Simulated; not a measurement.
**SO2F2 (charge +1): single-point calculation**

System: SO2F2, charge +1, multiplicity 2.
Method: PBE/def2-SVP, UKS.

The geometry was optimised with wB97X-V/def2-SVP.

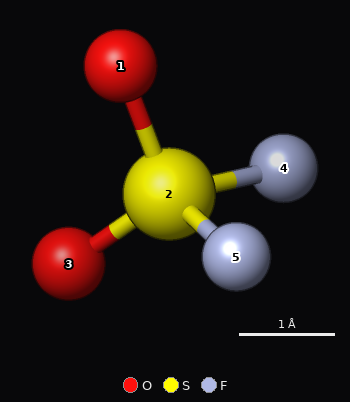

Figure 1. The structure as given in the input (ball-and-stick view, seen at a tilt; atoms are numbered from 1 in the order of the input).

Input file
```yaml
crystal:
  periodic: [false, false, false]
  atoms:
    - {symbol: O, position_ang: [-0.332461, -0.208579, 1.443844]}
    - {symbol: S, position_ang: [0.068653, -0.055330, -0.017069]}
    - {symbol: O, position_ang: [1.150883, -0.918131, -0.313321]}
    - {symbol: F, position_ang: [-1.188533, -0.243162, -0.848730]}
    - {symbol: F, position_ang: [0.301458, 1.425203, -0.264624]}
basis:
  gaussian:
    orbitals: def2-SVP
total_charge: 1
hamiltonian:
  xc: {name: PBE}
magnetization:
  spin_polarized: true
  initial_magnetization: 1
```

Machine: 1 thread of Intel Xeon @ 2.50GHz (Skylake/Cascade Lake), 96 GiB of memory available, shared host.

Launched with:
```bash
dft run molecule.yaml --threads 1 --pin off --max-ram 3480MiB --events-out events.jsonl --progress --plain --runs-dir runs
```

Log
```
Functional definition: PBE
  name "PBE"
  parameter kappa = 0.804
  parameter beta = 0.06672455060314922
  exchange = pbe_x(kappa = kappa, mu = beta*pi^2/3)
  correlation = pbe_c(beta = beta)
787 factors; their error is unknown
mean field evaluation 1: about -20312.1266 eV, gradient 6.1e1 eV
mean field evaluation 2: about -20264.7499 eV, gradient 1.3e2 eV
mean field evaluation 4: about -20322.4239 eV, gradient 2.1e1 eV
mean field evaluation 8: about -20324.1733 eV, gradient 7.3e-2 eV
mean field evaluation 16: about -20324.1246 eV, gradient 6.6e-5 eV
mean field evaluation 32: about -20323.6320 eV, gradient 6.9e-1 eV
mean field -20324.12463120 eV, -746.8978040100 hartree, gradient 5.7e-6 eV, S^2 0.754122; 4 other end points of the search recorded, 0 dependent functions left out
reference -20324.12464250 eV, -746.8978044253 hartree; 25, 24 occupied and 49, 50 virtual orbitals, 787 factors
Total energy: -20324.12464250 eV, -746.8978044253 hartree
```

Summary

```csv
quantity,value
outcome,converged
total energy,−746.897804 hartree
basis functions,74
⟨S²⟩,0.754
SCF solution under orbital rotations,stable
wall time,7.5 s
peak memory,0.16 GiB
```
